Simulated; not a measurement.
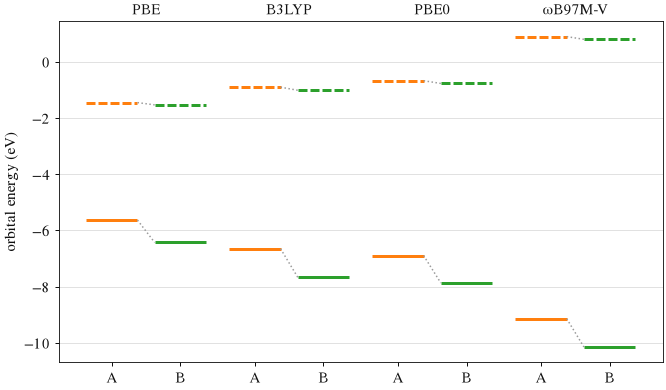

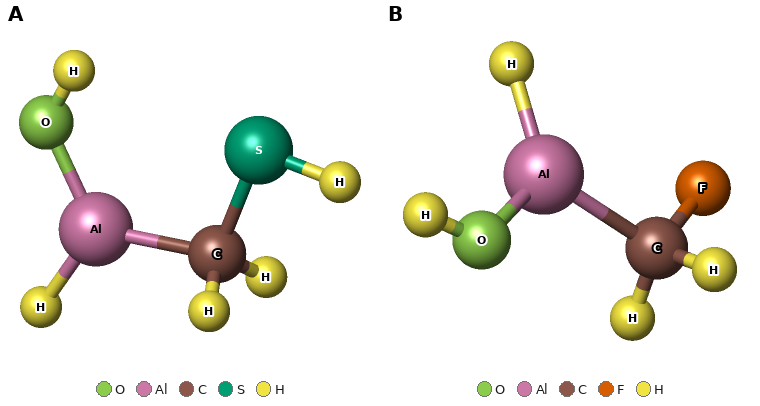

One change: A, CH₅AlOS (SMILES [OH][AlH][CH2]S), becomes B, CH₄AlFO (SMILES [OH][AlH][CH2]F). SH on C is replaced by F. HOMO (solid) and LUMO (dashed) computed in def2-TZVPP at PBE0-D4/def2-TZVP geometries, both minima by their frequencies, gas phase. Empty levels above zero depend strongly on the basis.

Q: What does the change do to HOMO and LUMO?

A: PBE: the HOMO falls by 0.80 eV, the LUMO falls by 0.08 eV, and the separation goes from 4.18 to 4.89 eV. B3LYP: the HOMO falls by 1.02 eV, the LUMO falls by 0.11 eV, and the separation goes from 5.75 to 6.65 eV. PBE0: the HOMO falls by 0.97 eV, the LUMO falls by 0.10 eV, and the separation goes from 6.22 to 7.10 eV. ωB97M-V: the HOMO falls by 1.01 eV, the LUMO falls by 0.10 eV, and the separation goes from 10.04 to 10.95 eV.

Q: Do the functionals agree on the effect?

A: They agree on the direction for both levels; the HOMO shift lies between −1.02 and −0.80 eV and the LUMO shift between −0.11 and −0.08 eV, while the separations themselves differ by up to 6.1 eV between functionals.

Known limits of this run: one conformer of each flexible molecule.
